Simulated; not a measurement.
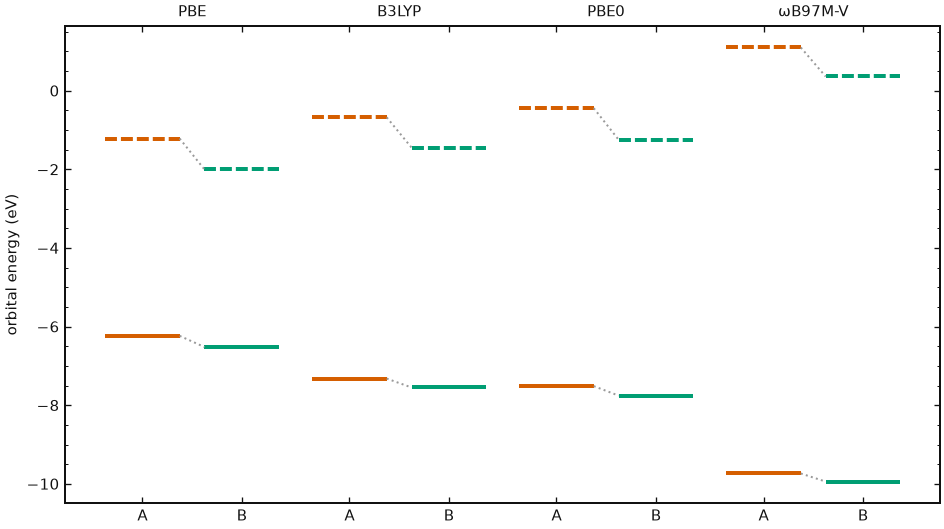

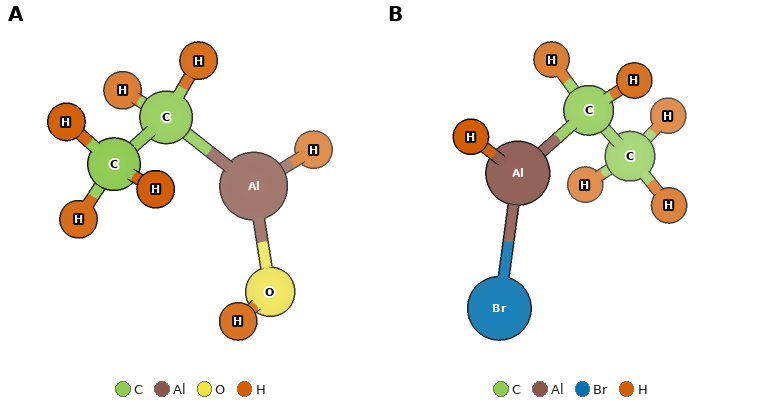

One change: A, C₂H₇AlO (SMILES C[CH2][AlH][OH]), becomes B, C₂H₆AlBr (SMILES C[CH2][AlH][Br]). OH on Al is replaced by Br. HOMO (solid) and LUMO (dashed) computed in def2-TZVPP at PBE0-D4/def2-TZVP geometries, both minima by their frequencies, gas phase. Empty levels above zero depend strongly on the basis.

Question: What does the change do to HOMO and LUMO?

Answer: PBE: the HOMO falls by 0.29 eV, the LUMO falls by 0.79 eV, and the separation goes from 5.02 to 4.52 eV. B3LYP: the HOMO falls by 0.23 eV, the LUMO falls by 0.77 eV, and the separation goes from 6.65 to 6.10 eV. PBE0: the HOMO falls by 0.24 eV, the LUMO falls by 0.80 eV, and the separation goes from 7.07 to 6.51 eV. ωB97M-V: the HOMO falls by 0.21 eV, the LUMO falls by 0.74 eV, and the separation goes from 10.84 to 10.30 eV.

Question: Do the functionals agree on the effect?

Answer: They agree on the direction for both levels; the HOMO shift lies between −0.29 and −0.21 eV and the LUMO shift between −0.80 and −0.74 eV, while the separations themselves differ by up to 5.8 eV between functionals.

Note: one conformer of each flexible molecule.
